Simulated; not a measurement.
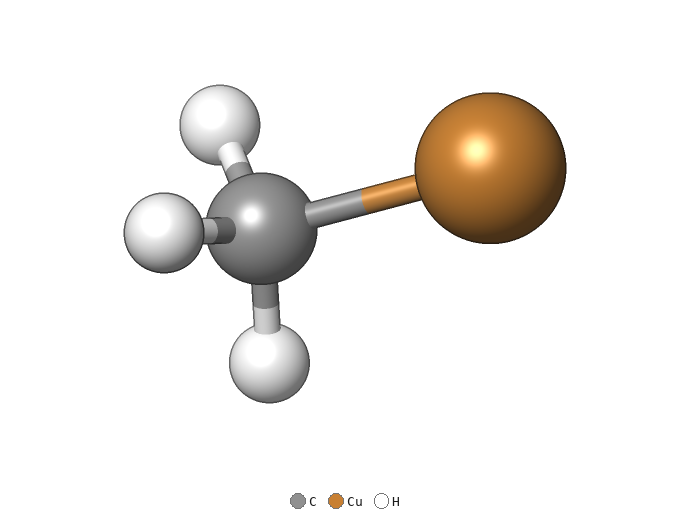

Charge 0, singlet. The computed structure is the end point of a PBE-D4/def2-SVP optimisation. No frequency run is at hand to confirm it as a minimum. Method: RKS PBE-D4/def2-SVP.

Predict the main results.

The species is CH₃Cu (`[CH3][Cu]`).
- dipole moment: 1.60 D

The run behind this (5 atoms in its input) needed 7 s on 2 threads (processor not recorded). The program was a development build.
